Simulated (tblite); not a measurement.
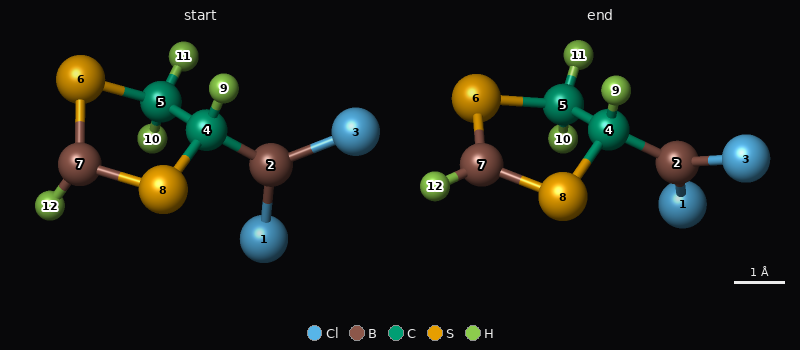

The structure of C2H4B2Cl2S2 before (left) and after (right) a relaxation, at one scale.

Style: ball-and-stick. Shown at a tilt.

All numbers below come from GFN2-xTB geometry optimisation, gas phase (tblite 0.8.0). 

Question: Summarise the run.

Answer: The energy falls by 34.1 kcal/mol in 96 geometry steps. The largest move after the best rigid fit is that of H12, 1.29 Å. By element the largest moves are H 1.29 Å, Cl 0.89 Å, S 0.52 Å, C 0.22 Å, B 0.14 Å. Some distances before and after: B2–Cl3 1.862 → 1.710 Å, Cl1–B2 1.844 → 1.713 Å, B7–S8 1.876 → 1.777 Å, S6–B7 1.858 → 1.767 Å. Bond angles that change, for instance: C5–S6–B7 86.9° → 95.7°, S6–B7–H12 116.2° → 122.4°, S8–B7–H12 116.5° → 121.3°. Groups turn about B2–C4 by about 30°. Cost: 0.74 s on 1 thread of Arm Neoverse V2, on a shared host.
